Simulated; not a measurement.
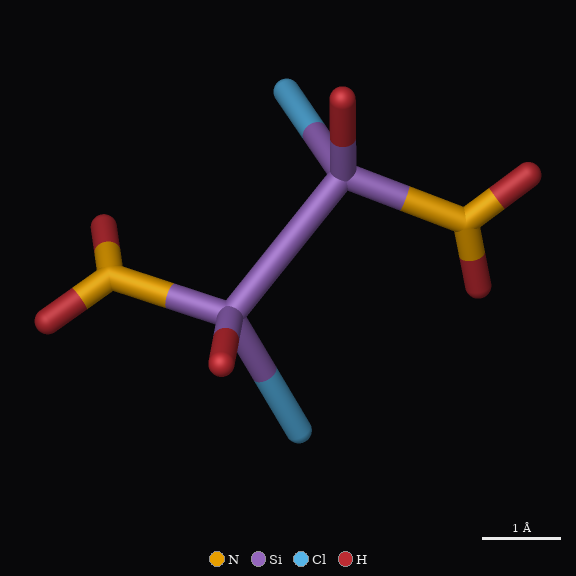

The picture comes from a calculation with the program.

A stick model of a molecule.

Description:

The molecule is Cl₂H₆N₂Si₂. Its SMILES string is `N[Si@@H](Cl)[Si@@H](N)Cl`. It has no ring. Among its groups: Si–H bond, Si–N bond. The point group is C2. Coordination, clear cases only: 2 Si tetrahedral.

Time and hardware: the PBE0-D4/def2-TZVP relaxation behind this (12 atoms in its input) needed 85 s of wall time on one NVIDIA H100 GPU, with 2 threads of AMD EPYC 7R13. The host and GPU were shared, and the program was a development build.
